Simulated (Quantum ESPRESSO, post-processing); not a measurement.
# AlN/Al(1-x)Ga(x)N (10-10) interfaces, on the lattice of AlN: a series in the share x of Ga, part 5 of 9

Wanted: a table for AlN/Al(1-x)Ga(x)N (10-10) interfaces, on the lattice of AlN against the share x of Ga, and what can be fitted to it.

Quantum ESPRESSO 7.5; plane-wave DFT, LDA, GBRV ultrasoft pseudopotentials.

So far. Step 2 (Relaxing cell and ions of the reference):  The last row is no step: it is a fresh SCF in the final cell with a new plane-wave basis, -1 meV from the row before. Step 5 (Variable-cell relaxation, 0.25):  The last row is no step: it is a fresh SCF in the final cell with a new plane-wave basis, -1 meV from the row before.

## Step 8: SCF with pw.x, 0.25

The self-consistent run of this member.

System of this step: AlN/Al(1-x)Ga(x)N (10-10) superlattice, x = 1/4. The cell holds 32 atoms: 14 Al, 16 N and 2 Ga. Cell: a = 3.092 Å, b = 4.952 Å, c = 21.522 Å, α = 90.0°, β = 90.0°, γ = 90.0°. The structure's axis is c.

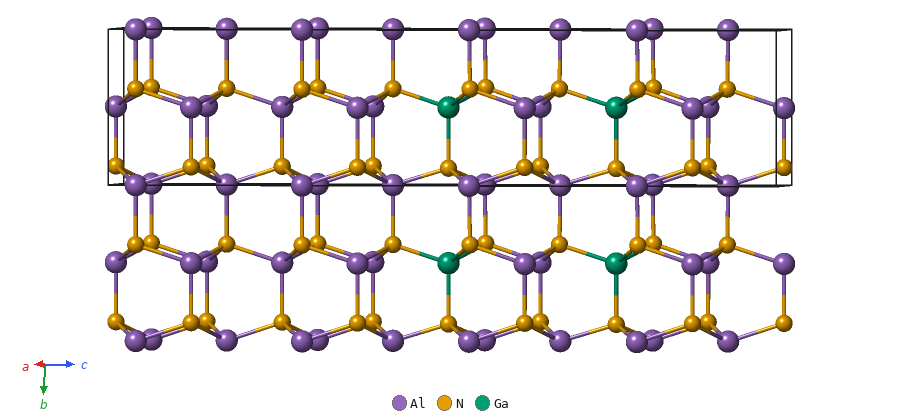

The cell of this step (aluminium purple, nitrogen orange, gallium teal). 1×2×1 cells are drawn. Some periodic images of atoms are drawn too.

m0.scf.in reads:

```
&control
  prefix = 'm0.scf'
  outdir = './out'
  pseudo_dir = './pseudo'
  calculation = 'scf'
  tprnfor = .true.
/
&system
  ibrav = 0
  nat = 32
  ntyp = 3
  ecutwfc = 40
  ecutrho = 200
  occupations = 'smearing'
  smearing = 'fd'
  degauss = 0.002
/
&electrons
  conv_thr = 1e-08
  mixing_beta = 0.4
  electron_maxstep = 160
  mixing_mode = 'TF'
  mixing_ndim = 12
/
ATOMIC_SPECIES
  Al  26.9815  al_lda_v1.uspp.F.UPF
  N   14.0070  n_lda_v1.2.uspp.F.UPF
  Ga  69.7230  ga_lda_v1.4.uspp.F.UPF
CELL_PARAMETERS angstrom
  3.09241662500000 0.00000000000000 0.00000000000000
  0.00000000000000 4.95246770000000 -0.00000107500000
  0.00000000000000 0.00000000000000 21.52167237400000
ATOMIC_POSITIONS crystal
  Al  0.500000000000 0.500114910800 0.000000000000
  N   0.500000000000 0.881885129000 -0.000000087082
  Al  0.000000000000 0.000115037000 0.041478971688
  N   0.000000000000 0.381884923800 0.041479127360
  Al  0.000000000000 0.500114911100 0.124437797726
  N   0.000000000000 0.881885128700 0.124437710719
  Al  0.500000000000 0.000115036100 0.165916769862
  N   0.500000000000 0.381884923300 0.165916925584
  Al  0.500000000000 0.500114910800 0.248875596000
  N   0.500000000000 0.881885129000 0.248875508919
  Al  0.000000000000 0.000115037000 0.290354567688
  N   0.000000000000 0.381884923800 0.290354723360
  Al  0.000000000000 0.500114911100 0.373313393727
  N   0.000000000000 0.881885128700 0.373313306720
  Al  0.500000000000 0.000115036100 0.414792365863
  N   0.500000000000 0.381884923300 0.414792521584
  Ga  0.500000000000 0.500851409800 0.497751192000
  N   0.500000000000 0.890940679900 0.497686764277
  Al  0.000000000000 -0.000578431700 0.540318375680
  N   0.000000000000 0.377593749700 0.541718387879
  Al  0.000000000000 0.500243656600 0.623645082754
  N   0.000000000000 0.880088188800 0.623497208275
  Al  0.500000000000 -0.000529849700 0.665107685120
  N   0.500000000000 0.379390596600 0.663909970580
  Ga  0.500000000000 0.500851409800 0.748875596000
  N   0.500000000000 0.890940679900 0.748811168276
  Al  0.000000000000 -0.000578431700 0.791442779680
  N   0.000000000000 0.377593749700 0.792842791878
  Al  0.000000000000 0.500243656600 0.874769486754
  N   0.000000000000 0.880088188800 0.874621612274
  Al  0.500000000000 -0.000529849700 0.916232089120
  N   0.500000000000 0.379390596600 0.915034374580
K_POINTS automatic
  6 5 1 0 0 0
```

Launch:

```sh
$ OMP_NUM_THREADS=1 mpirun -n 4 pw.x -nk 2 -in m0.scf.in > m0.scf.out
```

The log of the run:

```text
[banner, memory and clock lines left out]
Program PWSCF v.7.5 starts

          URL

     Message from routine setup:
     using ibrav=0 with symmetry is DISCOURAGED, use correct ibrav instead

     bravais-lattice index     =            0
     lattice parameter (alat)  =       5.8438  a.u.
     unit-cell volume          =    2224.2944 (a.u.)^3
     number of atoms/cell      =           32
     number of atomic types    =            3
     number of electrons       =       160.00
     number of Kohn-Sham states=           96
     kinetic-energy cutoff     =      40.0000  Ry
     charge density cutoff     =     200.0000  Ry
     scf convergence threshold =      1.0E-08
     mixing beta               =       0.4000
     number of iterations used =           12  TF        mixing
     Exchange-correlation=  SLA  PZ   NOGX NOGC
                           (   1   1   0   0   0   0   0)

     celldm(1)=   5.843820  celldm(2)=   0.000000  celldm(3)=   0.000000
     celldm(4)=   0.000000  celldm(5)=   0.000000  celldm(6)=   0.000000

     crystal axes: (cart. coord. in units of alat)
               a(1) = (   1.000000   0.000000   0.000000 )
               a(2) = (   0.000000   1.601488  -0.000000 )
               a(3) = (   0.000000   0.000000   6.959500 )

     reciprocal axes: (cart. coord. in units 2 pi/alat)
               b(1) = (  1.000000 -0.000000  0.000000 )
               b(2) = (  0.000000  0.624419  0.000000 )
               b(3) = ( -0.000000  0.000000  0.143688 )

     PseudoPot. # 1 for Al read from file:
     ./pseudo/al_lda_v1.uspp.F.UPF
     Pseudo is Ultrasoft + core correction, Zval =  3.0
     Generated by new atomic code, or converted to UPF format
     Using radial grid of  893 points,  3 beta functions with:
                l(1) =   0
                l(2) =   1
                l(3) =   2
     Q(r) pseudized with  8 coefficients,  rinner =    0.900   0.900   0.900
                                                       0.900   0.900

     PseudoPot. # 2 for N  read from file:
     ./pseudo/n_lda_v1.2.uspp.F.UPF
     Pseudo is Ultrasoft + core correction, Zval =  5.0
     Generated by new atomic code, or converted to UPF format
     Using radial grid of  729 points,  4 beta functions with:
                l(1) =   0
                l(2) =   0
                l(3) =   1
                l(4) =   1
     Q(r) pseudized with  8 coefficients,  rinner =    0.900   0.900   0.900

     PseudoPot. # 3 for Ga read from file:
     ./pseudo/ga_lda_v1.4.uspp.F.UPF
     Pseudo is Ultrasoft + core correction, Zval = 19.0
     Generated by new atomic code, or converted to UPF format
     Using radial grid of  871 points,  6 beta functions with:
                l(1) =   0
                l(2) =   0
                l(3) =   1
                l(4) =   1
                l(5) =   2
                l(6) =   2
     Q(r) pseudized with  8 coefficients,  rinner =    1.250   1.250   1.250
                                                       1.250   1.250

     atomic species   valence    mass     pseudopotential
     Al                3.00    26.98150     Al( 1.00)
     N                 5.00    14.00700     N ( 1.00)
     Ga               19.00    69.72300     Ga( 1.00)

      2 Sym. Ops. (no inversion) found

   Cartesian axes

     site n.     atom                  positions (alat units)
         1        Al     tau(   1) = (   0.5000000   0.8009280  -0.0000002  )
         2        N      tau(   2) = (   0.5000000   1.4123283  -0.0000009  )
         3        Al     tau(   3) = (   0.0000000   0.0001842   0.2886729  )
         4        N      tau(   4) = (   0.0000000   0.6115841   0.2886738  )
         5        Al     tau(   5) = (   0.0000000   0.8009280   0.8660246  )
         6        N      tau(   6) = (   0.0000000   1.4123283   0.8660239  )
         7        Al     tau(   7) = (   0.5000000   0.0001842   1.1546977  )
         8        N      tau(   8) = (   0.5000000   0.6115841   1.1546987  )
         9        Al     tau(   9) = (   0.5000000   0.8009280   1.7320494  )
        10        N      tau(  10) = (   0.5000000   1.4123283   1.7320487  )
        11        Al     tau(  11) = (   0.0000000   0.0001842   2.0207225  )
        12        N      tau(  12) = (   0.0000000   0.6115841   2.0207235  )
        13        Al     tau(  13) = (   0.0000000   0.8009280   2.5980743  )
        14        N      tau(  14) = (   0.0000000   1.4123283   2.5980735  )
        15        Al     tau(  15) = (   0.5000000   0.0001842   2.8867473  )
        16        N      tau(  16) = (   0.5000000   0.6115841   2.8867483  )
        17        Ga     tau(  17) = (   0.5000000   0.8021075   3.4640991  )
        18        N      tau(  18) = (   0.5000000   1.4268307   3.4636505  )
        19        Al     tau(  19) = (   0.0000000  -0.0009264   3.7603455  )
        20        N      tau(  20) = (   0.0000000   0.6047118   3.7700888  )
        21        Al     tau(  21) = (   0.0000000   0.8011341   4.3402576  )
        22        N      tau(  22) = (   0.0000000   1.4094506   4.3392283  )
        23        Al     tau(  23) = (   0.5000000  -0.0008485   4.6288167  )
        24        N      tau(  24) = (   0.5000000   0.6075894   4.6204811  )
        25        Ga     tau(  25) = (   0.5000000   0.8021075   5.2117993  )
        26        N      tau(  26) = (   0.5000000   1.4268307   5.2113507  )
        27        Al     tau(  27) = (   0.0000000  -0.0009264   5.5080457  )
        28        N      tau(  28) = (   0.0000000   0.6047118   5.5177890  )
        29        Al     tau(  29) = (   0.0000000   0.8011341   6.0879578  )
        30        N      tau(  30) = (   0.0000000   1.4094506   6.0869285  )
        31        Al     tau(  31) = (   0.5000000  -0.0008485   6.3765169  )
        32        N      tau(  32) = (   0.5000000   0.6075894   6.3681813  )

     number of k points=    12  Fermi-Dirac smearing, width (Ry)=  0.0020
                       cart. coord. in units 2pi/alat
        k(    1) = (   0.0000000   0.0000000   0.0000000), wk =   0.0666667
        k(    2) = (   0.0000000   0.1248839   0.0000000), wk =   0.1333333
        k(    3) = (   0.0000000   0.2497677   0.0000000), wk =   0.1333333
        k(    4) = (   0.1666667   0.0000000   0.0000000), wk =   0.1333333
        k(    5) = (   0.1666667   0.1248839   0.0000000), wk =   0.2666667
        k(    6) = (   0.1666667   0.2497677   0.0000000), wk =   0.2666667
        k(    7) = (   0.3333333   0.0000000   0.0000000), wk =   0.1333333
        k(    8) = (   0.3333333   0.1248839   0.0000000), wk =   0.2666667
[...]
-84.0986 -84.0977 -84.0917 -84.0905 -84.0883 -84.0809  -6.7283  -6.6306
    -6.5093  -6.3519  -6.1928  -6.0741  -6.0137  -5.9524  -5.7110  -5.3854
    -5.2867  -5.1383  -5.0863  -5.0729  -5.0649  -5.0223  -5.0186  -4.9758
    -4.9260  -4.8577  -4.7830  -4.7232  -4.1281  -4.0830  -3.7517  -3.7305
     1.9695   2.1223   2.2552   2.3056   2.4746   2.5354   2.6100   2.6983
     2.8903   2.9469   3.0180   3.1489   3.1861   3.3104   3.6165   3.7029
     3.9510   3.9611   4.0464   4.2299   4.2585   4.3175   4.3317   4.4870
     4.6913   5.0552   5.0649   5.3302   5.3384   5.4037   5.4281   5.5803
     5.7028   5.7319   5.7479   5.7951   6.2942   6.3067   6.4098   6.4402
     6.4802   6.6718   6.6862   6.8007   6.8577   6.8876   6.9591   7.1266
    13.0408  13.1471  13.1866  13.2879  13.3234  13.4604  13.4931  14.0111
    14.0729  14.0991  14.3220  14.4388  14.8621  15.0310  15.0449  15.5404

          k = 0.3333 0.2498 0.0000 (  9490 PWs)   bands (ev):

   -84.0985 -84.0977 -84.0916 -84.0905 -84.0883 -84.0809  -6.5512  -6.5089
    -6.3178  -6.1087  -6.0648  -6.0042  -5.9233  -5.7762  -5.5792  -5.4995
    -5.3963  -5.3241  -5.2337  -5.1905  -5.0831  -5.0722  -5.0601  -5.0160
    -5.0101  -4.9960  -4.7551  -4.7426  -4.3599  -4.3390  -3.9203  -3.7883
     1.8016   1.8999   2.1774   2.2326   2.3573   2.4261   2.4765   2.5543
     2.6690   2.6832   2.6942   2.7565   3.0375   3.1555   3.1981   3.2338
     3.5913   3.9351   4.1237   4.1325   4.7003   4.7093   5.2359   5.2625
     5.3213   5.3498   5.4827   5.5960   5.7602   5.8353   5.9774   6.0004
     6.0358   6.0727   6.1361   6.2331   6.2451   6.3236   6.3651   6.5275
     6.5660   6.5686   6.5877   6.6165   6.6582   6.7147   6.8316   6.8718
    13.0193  13.1240  13.2583  13.3433  13.6342  13.7172  13.7369  13.8065
    13.9148  13.9763  14.0752  14.3519  14.4326  14.4570  14.5374  15.3195

          k =-0.5000 0.0000 0.0000 (  9556 PWs)   bands (ev):

   -84.0987 -84.0982 -84.0918 -84.0909 -84.0883 -84.0808  -6.4823  -6.4744
    -6.2240  -6.0909  -5.9701  -5.8828  -5.7003  -5.6788  -5.6405  -5.5568
    -5.1835  -5.1643  -5.0805  -5.0459  -5.0310  -5.0250  -4.8382  -4.8251
    -4.7865  -4.7333  -4.5831  -4.5645  -3.9112  -3.8459  -3.7019  -3.6671
     1.7045   1.9474   2.0160   2.1010   2.2539   2.2617   2.6952   2.8490
     3.0795   3.1079   3.2783   3.3317   3.3552   3.3929   3.5162   3.5654
     3.7716   3.8576   3.9112   3.9134   3.9641   4.0568   4.0681   4.1787
     4.4699   4.6244   4.7684   4.7844   4.8292   4.8439   5.3201   5.3262
     5.6673   5.6809   5.6885   5.7271   5.8568   5.8712   5.8772   5.9366
     6.0645   6.1172   6.3488   6.3641   6.3708   6.3919   6.8400   6.9244
    13.0112  13.1320  13.1412  13.2066  13.2316  13.2641  13.4217  13.4878
    13.5015  13.6388  14.0742  14.0758  14.1716  14.2006  15.0824  15.3437

          k =-0.5000 0.1249 0.0000 (  9560 PWs)   bands (ev):

   -84.0987 -84.0982 -84.0917 -84.0909 -84.0883 -84.0809  -6.4642  -6.4559
    -6.1844  -6.0384  -5.9300  -5.8589  -5.6122  -5.5928  -5.5582  -5.4764
    -5.1891  -5.1580  -5.0667  -5.0394  -5.0312  -5.0255  -4.9045  -4.8940
    -4.8662  -4.8029  -4.5664  -4.5471  -4.0103  -3.9619  -3.7114  -3.6927
     1.4304   1.7438   1.7490   1.8912   2.0503   2.0881   2.4537   2.6334
     2.7442   2.7685   2.7749   2.8312   2.8679   2.9013   3.0568   3.0909
     4.1477   4.2785   4.3403   4.3819   4.3878   4.4336   4.6102   4.6739
     4.7655   4.8146   5.0760   5.0962   5.1173   5.1311   5.4424   5.4455
     5.4552   5.4845   5.9647   6.0098   6.0166   6.0258   6.1797   6.1900
     6.3860   6.3907   6.4365   6.4570   6.5551   6.5658   6.6674   6.7438
    12.6507  12.7230  12.9944  13.0894  13.1050  13.1751  13.3321  13.3625
    13.6072  13.6266  14.1042  14.1893  14.1905  14.2202  15.0058  15.0711

          k =-0.5000 0.2498 0.0000 (  9512 PWs)   bands (ev):

   -84.0985 -84.0982 -84.0916 -84.0909 -84.0883 -84.0809  -6.4335  -6.4265
    -6.1363  -5.9742  -5.8329  -5.7827  -5.3807  -5.3674  -5.3446  -5.2712
    -5.1879  -5.1621  -5.1021  -5.0957  -5.0783  -5.0419  -5.0387  -5.0278
    -5.0212  -4.9789  -4.5055  -4.4840  -4.2248  -4.2072  -3.7490  -3.7214
     1.2062   1.5194   1.6624   1.7636   1.9625   1.9864   1.9951   2.0736
     2.1419   2.2215   2.3170   2.3383   2.3972   2.5261   2.5511   2.6830
     4.2129   4.2551   4.7270   4.7332   4.8589   4.8729   4.8904   4.8941
     5.4189   5.4362   5.4553   5.4741   5.6863   5.7071   5.7823   5.7990
     6.0326   6.0498   6.0694   6.0958   6.1345   6.1828   6.2307   6.2832
     6.3977   6.4575   6.6337   6.6691   6.6760   6.7731   6.7837   6.9129
    12.4214  12.5336  12.9625  13.0279  13.1263  13.1512  13.1957  13.2157
    13.7344  13.7950  13.8210  13.8294  14.0333  14.0908  14.3651  14.3797

     the Fermi energy is     9.5511 ev

!    total energy              =   -1248.74208344 Ry
     estimated scf accuracy    <          2.0E-09 Ry
     smearing contrib. (-TS)   =       0.00000000 Ry
     internal energy E=F+TS    =   -1248.74208344 Ry

     The total energy is F=E-TS. E is the sum of the following terms:
     one-electron contribution =   -1380.65617148 Ry
     hartree contribution      =     784.96914168 Ry
     xc contribution           =    -243.93991192 Ry
     ewald contribution        =    -409.11514172 Ry

     convergence has been achieved in  29 iterations

     Forces acting on atoms (cartesian axes, Ry/au):

     atom    1 type  1   force =     0.00000000   -0.00440598   -0.01779194
     atom    2 type  2   force =     0.00000000    0.00048300   -0.00601091
     atom    3 type  1   force =     0.00000000   -0.00069392   -0.00205492
     atom    4 type  2   force =     0.00000000   -0.00026377   -0.00165363
     atom    5 type  1   force =     0.00000000    0.00047029    0.00035642
     atom    6 type  2   force =     0.00000000    0.00000666    0.00014464
     atom    7 type  1   force =     0.00000000   -0.00019202    0.00013391
     atom    8 type  2   force =     0.00000000   -0.00006471   -0.00030429
     atom    9 type  1   force =     0.00000000    0.00044612    0.00015083
     atom   10 type  2   force =     0.00000000   -0.00004270   -0.00042060
     atom   11 type  1   force =     0.00000000   -0.00068378    0.00070163
     atom   12 type  2   force =     0.00000000   -0.00058418    0.00035186
     atom   13 type  1   force =     0.00000000    0.00195073    0.00076725
     atom   14 type  2   force =     0.00000000   -0.00105024   -0.00082255
     atom   15 type  1   force =     0.00000000    0.00298713   -0.00012890
     atom   16 type  2   force =     0.00000000   -0.00937512   -0.03376092
     atom   17 type  3   force =     0.00000000    0.00586936    0.02190169
     atom   18 type  2   force =     0.00000000   -0.00021301    0.00679698
     atom   19 type  1   force =     0.00000000    0.00081429    0.00211302
     atom   20 type  2   force =     0.00000000    0.00010504    0.00195151
     atom   21 type  1   force =     0.00000000   -0.00043379   -0.00036322
     atom   22 type  2   force =     0.00000000    0.00011775   -0.00056595
     atom   23 type  1   force =     0.00000000   -0.00003405   -0.00005633
     atom   24 type  2   force =     0.00000000   -0.00016594    0.00046183
     atom   25 type  3   force =     0.00000000   -0.00024232   -0.00000851
     atom   26 type  2   force =     0.00000000    0.00014151    0.00043306
     atom   27 type  1   force =     0.00000000    0.00084576   -0.00083428
     atom   28 type  2   force =     0.00000000    0.00038846   -0.00032220
     atom   29 type  1   force =     0.00000000   -0.00199704   -0.00122848
     atom   30 type  2   force =     0.00000000    0.00105509    0.00060527
     atom   31 type  1   force =     0.00000000   -0.00302747   -0.00081301
     atom   32 type  2   force =     0.00000000    0.00778885    0.03027077

     Total force =     0.056488     Total SCF correction =     0.000124

     XML data file, charge density, pseudopotentials, collected wavefunctions

                                        0.00s GPU  (     899 calls)
```

It took 3.3 min on 4 MPI ranks of Arm Neoverse V2, shared host; peak memory 0.98 GiB.

This step gave:

| Property | Result |
| --- | --- |
| free energy | -16990.0016 eV |
| Fermi energy | 9.551 eV |

## Step 9: Potential by pp.x, 0.25

m0.pot.in reads:

```
&inputpp
  prefix = 'm0.scf'
  outdir = './out'
  filplot = 'm0.pot.dat'
  plot_num = 11
/
```

Launch:

```sh
$ OMP_NUM_THREADS=1 mpirun -n 4 pp.x -in m0.pot.in > m0.pot.out
```

The log of the run:

```text
[banner, memory and clock lines left out]
Program POST-PROC v.7.5 starts

          URL

     ./out/m0.scf.save/

     IMPORTANT: XC functional enforced from input :
     Exchange-correlation= PZ
                           (   1   1   0   0   0   0   0)
     Any further DFT definition will be discarded
     Please, verify this is what you really want

     Calling punch_plot, plot_num =  11
     Writing data to file  m0.pot.dat
     Message from routine chdens:
     namelist plot not found or invalid, exiting
```

The job ended after 0.97 s (4 MPI ranks; peak memory 0.14 GiB; 3.5 s of CPU time).

The potential energy, planar mean oscillates, so the rows of the table below give means over windows of 1.35 Å about each position, cut where the curve ends. Its first 14 maxima inside the range that stand out by 2 % of the span (Å: eV): 0.4: -10.9, 1.8: -0.925, 3.1: -10.9, 4.5: -0.927, 5.8: -10.9, 7.2: -0.932, 8.5: -10.9, 9.9: -0.864, 11.2: -10.7, 12.6: -0.718, 13.9: -11.0, 15.2: -0.662, 16.6: -10.7, 17.9: -0.719. Its first 14 minima: 0.8: -12.3, 2.8: -12.3, 3.5: -12.3, 5.4: -12.3, 6.2: -12.3, 8.1: -12.3, 8.9: -12.3, 10.8: -12.7, 11.5: -11.9, 13.5: -12.1, 14.2: -12.3, 16.1: -12.6, 16.9: -11.9, 18.9: -12.2.

Electrostatic potential energy of an electron; zero at the Fermi level. Potential energy, planar mean against z; means over each step:

| z (Å) | potential energy, planar mean (eV) |
| --- | --- |
| 0.68 | -10.8 |
| 2.03 | -4.70 |
| 3.38 | -10.7 |
| 4.73 | -4.83 |
| 6.08 | -10.5 |
| 7.43 | -4.95 |
| 8.78 | -10.4 |
| 10.13 | -5.29 |
| 11.48 | -10.3 |
| 12.83 | -4.86 |
| 14.18 | -10.2 |
| 15.53 | -5.13 |
| 16.88 | -10.3 |
| 18.23 | -4.84 |
| 19.58 | -10.2 |
| 20.93 | -3.79 |

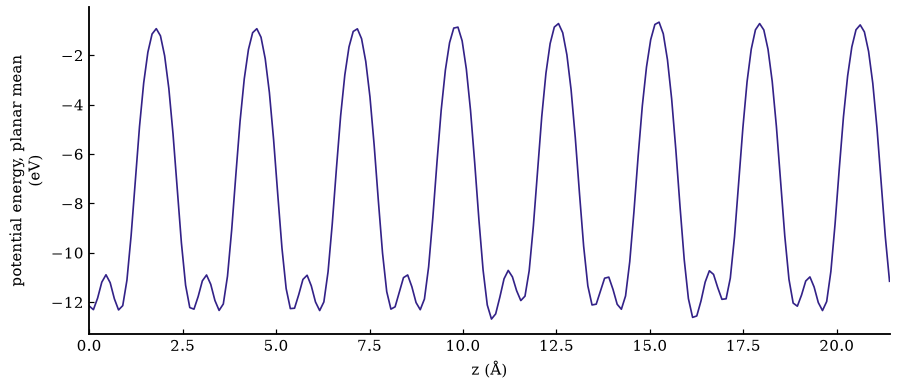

Potential energy, planar mean against z.

## Step 10: The line-up

Bulk edges are hung on the mean potential of each side.

Read from the output:

```
mean potential in the stack, first crystal                       : 1.842 eV
valence top over the bulk's mean potential, first crystal        : 5.643 eV
conduction bottom over the bulk's mean potential, first crystal  : 9.998 eV
slope of the running mean in the stack, first crystal            : 0.002218 eV/Å
period along the stack, first crystal                            : 5.356 Å
mean potential in the stack, second crystal                      : 1.928 eV
valence top over the bulk's mean potential, second crystal       : 5.878 eV
conduction bottom over the bulk's mean potential, second crystal : 9.639 eV
slope of the running mean in the stack, second crystal           : -0.002288 eV/Å
period along the stack, second crystal                           : 5.405 Å
```

(Continued in part 6 of 9.)

[Logs are printed without paths, hosts, clocks, repeated set-up lines and the standing remarks that a program may print on its own settings, such as how far it seeks lower states.]

[Hosts, paths, dates, database ids (printed as entryN), source tags and the programs' standing remarks are cut or masked in the printed files.]

[Maps of the electrostatic potential energy from the unnamed code leave out the sawtooth potential of an applied field or a dipole correction, so their vacuum need not be flat; planar profiles and work functions include it.]
